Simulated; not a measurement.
C2H4ClSn (SMILES C=[CH][SnH][Cl]) (doublet)

```xyz
8

C    -0.2799    1.2520    0.4739
C     0.6999    0.4659    0.0452
Sn    0.3123   -1.3345   -1.0286
Cl   -2.0083   -1.6392   -0.7918
H    -0.0725    2.1708    1.0179
H    -1.3269    1.0095    0.3159
H     1.7391    0.7441    0.2047
H     1.0285   -2.7259   -0.2929
```

Geometry: PBE0-D4/def2-TZVP; core potentials replace the inner electrons of Sn.

The calculation used an electronic-structure code, UKS PBE0-D4/def2-TZVPP.

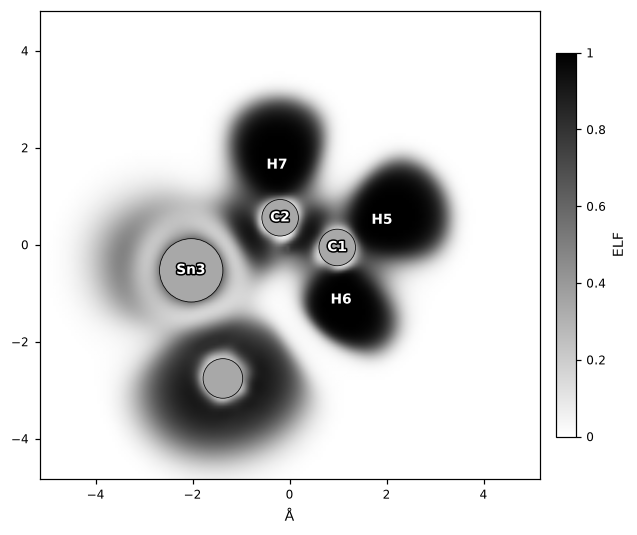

Figure 1. ELF on the plane of atoms C1, C2 and H7. Grey discs cover the atomic cores.

### Describe what can be read from this map.

Atoms in the plane: C, Sn and H. C–C (1.33 Å): the ELF peaks at about 0.90 between the atoms: a multiple bond. C–Sn (2.13 Å): the ELF peaks at about 0.90 in the valence shell of C, 0.7 Å from its nucleus, and drops to about 0.20 between the two atoms. C–H (1.09 Å): the ELF climbs to about 1 towards the hydrogen, as it does in any bond to H (a covalent bond by its length). The ELF also peaks beside Cl4, away from the bonds: non-bonding electrons, paired or unpaired.

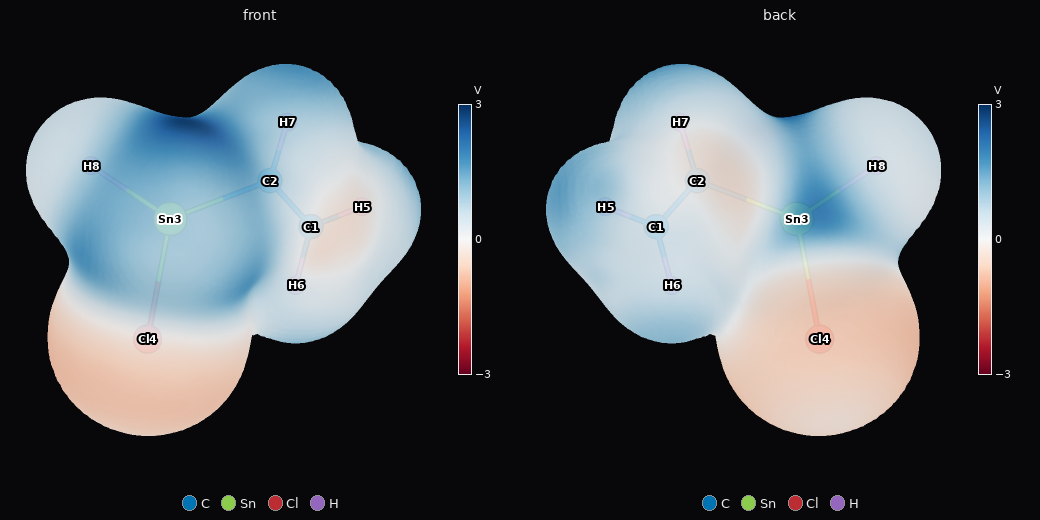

Figure 2. The electrostatic potential painted on the density surface at 0.004 e/bohr³, seen from the front and from behind; red is negative and blue positive.

### Describe the electrostatic potential map.

The most negative region (about −0.8 V, or −18 kcal/mol for a unit charge) lies over Cl4, the most positive (about +2.8 V, or +65 kcal/mol for a unit charge) over Sn3.

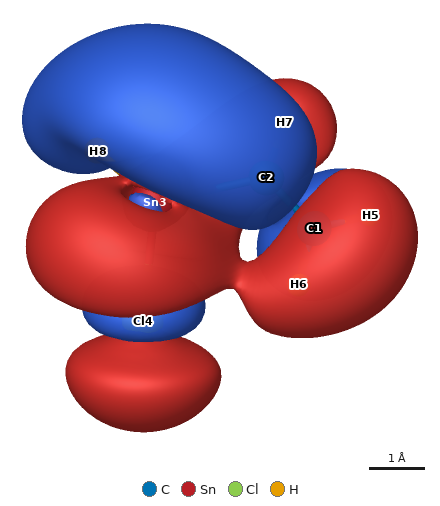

Figure 3. The LUMO (α) at ±0.04 Å⁻³ᐟ² (blue and red are the two phases), seen across its widest extent.

### Where does this orbital lie, and at what energy?

Its weight (Hirshfeld) is mainly on Sn3 (about 40 %), C1 (about 15 %), C2 (about 15 %) and Cl4 (about 15 %). Its energy is −0.83 eV.

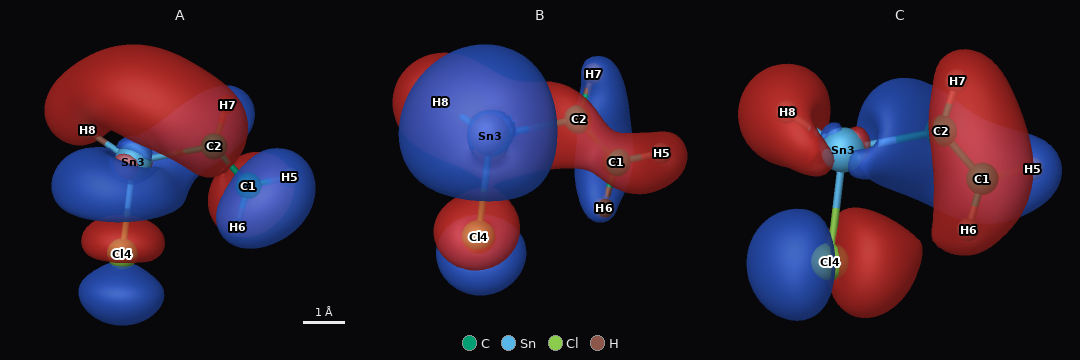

Figure 4. Three frontier orbitals at ±0.06 Å⁻³ᐟ² (red and blue are the two phases), in no order.

### Order the three orbitals by energy and name them. All are α orbitals.

C is the HOMO−1 (α) (−8.41 eV). By Hirshfeld shares it lies mainly on C2 (about 30 %), Cl4 (about 25 %), C1 (about 25 %) and Sn3 (about 10 %). B is the HOMO (α) (−6.26 eV). Its weight (Hirshfeld) is mainly on Sn3 (about 60 %), Cl4 (about 10 %), C2 (about 10 %), H8 (about 10 %) and C1 (about 5 %). A is the LUMO (α) (−0.83 eV). Its weight (Hirshfeld) is mainly on Sn3 (about 40 %), C1 (about 15 %), C2 (about 15 %) and Cl4 (about 15 %).

### What is the gap between the highest occupied and lowest empty α orbitals?

5.43 eV between the orbital energies.

The PBE0-D4/def2-TZVPP single point behind this (8 atoms in its input) took 4.7 s on 4 threads of Arm Neoverse V2. Command: `dft run in.yaml --threads 4 --pin off --events-out ev --progress --plain --max-ram 10444MiB`. The host was shared, and the program was a development build.
